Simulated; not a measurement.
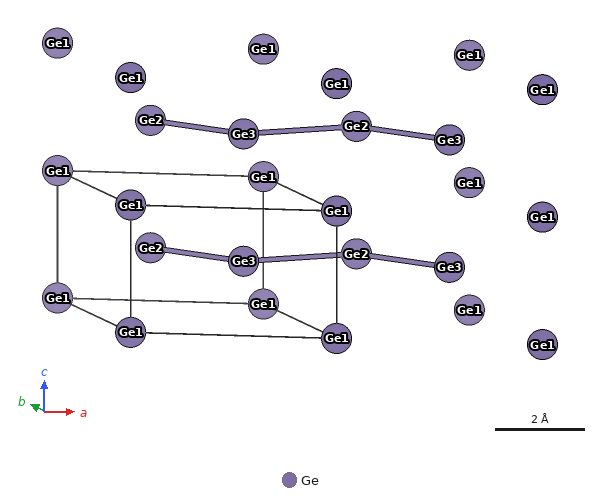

*The input geometry (ball-and-stick view of the cell of the calculation, repeated 2 × 1 × 2, seen slightly off an axis; atoms are numbered from 1 in the order of the input).*

## Geometry relaxation of Ge

Ge (P6/mmm, 3 atoms in the cell), set up with DFT, PBE, plane waves, PAW.

The structure was built on a prototype by a generator; it need not be a known phase.

Input file:
```yaml
crystal:
  lattice:
    - [4.7349730502, 0.0, 0.0]
    - [-2.3674865251, 4.1006069477, 0.0]
    - [0.0, 0.0, 2.9356832911]
  atoms:
    - { symbol: Ge, position: [0.0, 0.0, 0.0] }
    - { symbol: Ge, position: [0.3333333333, 0.6666666667, 0.5] }
    - { symbol: Ge, position: [0.6666666667, 0.3333333333, 0.5] }
kpoints:
  mp_grid: { grid: [8, 8, 10] }
scf:
  occupations: { method: fermi_dirac, width: 0.08 }
  max_iter: 100
hamiltonian:
  xc: pbe
  pseudopotentials: { kind: paw }
output:
  forces: true
  stress: true
relax:
  f_tol: 0.005
  max_steps: 40
  cell: {}
ENCUT: 0.3
```

Run on 1 thread of Arm Neoverse V1, 24 GiB of memory available, shared host.

Launch command:
```bash
dft run input.yaml --threads 1 --pin off --max-ram 3072MiB --backend cpu --events-out ev --progress --plain --runs-dir out
```

What the program printed:
```
Error: YAML parse error: error: line 25 column 1: unknown field `ENCUT`, expected one of crystal, accuracy, basis, kpoints, hamiltonian, magnetization, projection, total_charge, correlation, batch, efield, external_charges, scf, relax, neb, saddle, md, ramp, phonons, dielectric, real_time, elastic, magnetic_configurations, gw, evaluate, workflow, output, checkpoint, execution
  --> <input>:25:1
   |
23 |   max_steps: 40
24 |   cell: {}
25 | ENCUT: 0.3
   | ^ unknown field `ENCUT`, expected one of crystal, accuracy, basis, kpoints, hamiltonian, magnetization, projection, total_charge, correlation, batch, efield, external_charges, scf, relax, neb, saddle, md, ramp, phonons, dielectric, real_time, elastic, magnetic_configurations, gw, evaluate, workflow, output, checkpoint, execution
```

Outcome:

```tsv
quantity	value
outcome	refused by the program
space group (tolerance 0.01 Å)	P6/mmm (191)
```

Diagnosis:

This input holds a deliberate fault: a keyword of another program (`ENCUT`). The program refused the input: “YAML parse error: error: line 25 column 1: unknown field `ENCUT`, expected one of crystal, accuracy, basis, kpoints, hamiltonian, magnetization, projection, total_charge, correlation, batch, efield, external_charges, scf, relax, neb, saddle, md, ramp, phonons, dielectric, real_time, elastic, magnetic_configurations, …”

Run time: the run behind this (3 atoms in its input) lasted 0.02 s of wall time on one thread of Arm Neoverse V1. The machine was shared, so the time is rough. The program was a development build.
